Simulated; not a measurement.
## Electronic structure of C2H9NSi2 in real space

```xyz
14

C    -1.3062    1.7447    1.6264
C    -0.1643    0.7199    1.6490
N     0.8922   -0.7463   -0.1955
Si   -0.4669   -1.0170    0.8927
Si    1.2509    0.8854    0.3644
H    -1.7397    1.8541    0.6106
H    -2.1363    1.4541    2.3041
H    -0.9641    2.7523    1.9435
H     0.2600    0.6209    2.6718
H    -0.3022   -2.1925    1.8271
H    -1.8130   -1.1652    0.2216
H     1.3242   -1.3345   -0.9087
H     1.0283    1.9815   -0.6523
H     2.6431    1.0693    0.9213
```

Geometry: PBE-D3(BJ)/def2-SVP.

These are results of an electronic-structure code, isolated molecule in a Gaussian basis; Kohn-Sham density functional theory, functional PBE0, not measurements.

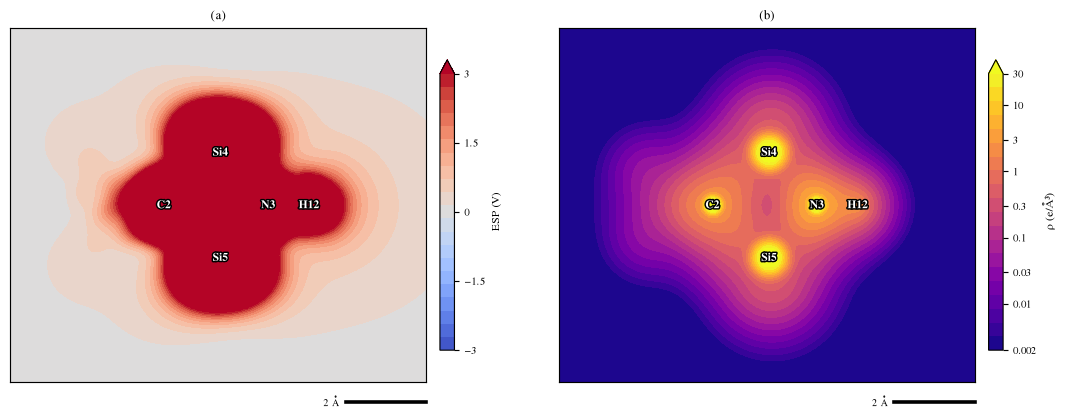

Figure 1. (a) molecular electrostatic potential; (b) total electron density on the plane of atoms C2, Si4 and N3.

**Describe what can be read from this map.**

The plane passes through C, N, Si and H nuclei. Si–N (1.76 Å): ρ is about 0.99 e/Å³ halfway. C–Si (1.92 Å): ρ at the midpoint is about 0.9 e/Å³. N–H (1.02 Å): ρ is about 2.7 e/Å³ halfway. The potential has no marked negative region in this plane.

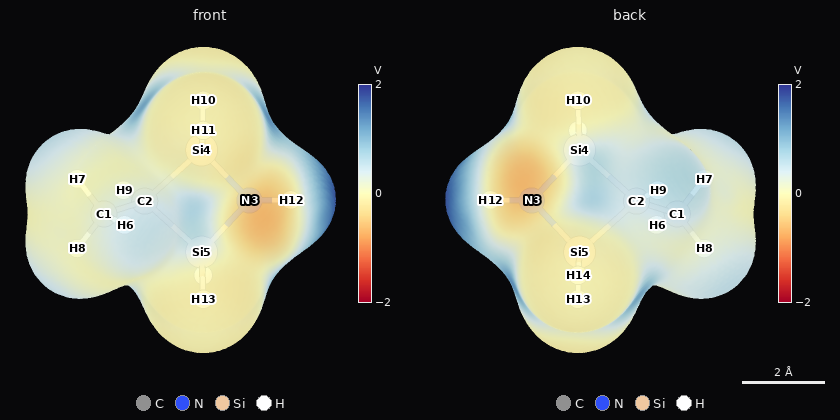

Figure 2. The electrostatic potential painted on the density surface at 0.002 e/bohr³, seen from the front and from behind; red is negative and blue positive.

**Describe the electrostatic potential map.**

The most negative region (about −0.7 V) lies over N3, the most positive (about +1.7 V) over H12.

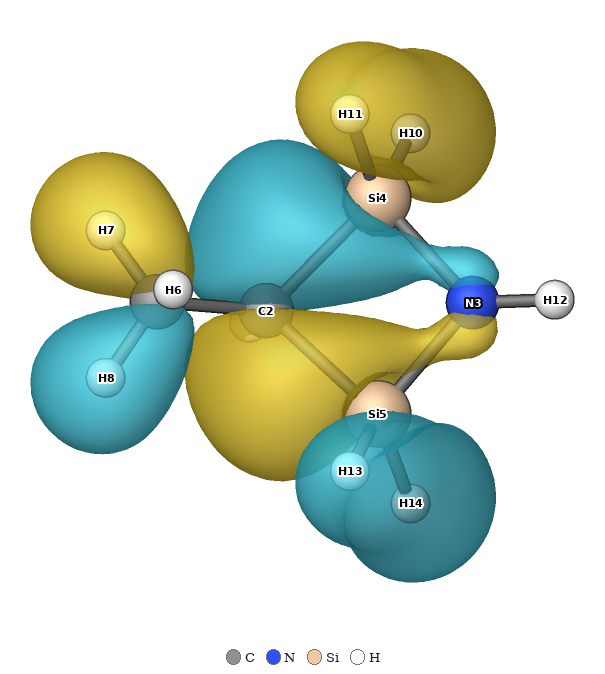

Figure 3. The HOMO−1 at ±0.06 Å⁻³ᐟ² (yellow and cyan are the two phases), seen across its widest extent.

**Describe this orbital and give its energy.**

It lies mainly on C2 (about 35 %), Si4 (about 15 %), Si5 (about 15 %) and C1 (about 10 %). Its energy is −7.58 eV.

The run behind this (14 atoms in its input) took 6.3 s (wall time) on 2 threads of Intel Xeon at 2.7 GHz. Command: `dft run input.yaml --threads 2 --pin off --max-ram 4350MiB --events-out events.jsonl --progress --plain --runs-dir runs`. The host was shared, so the time is rough. The program was a development build.
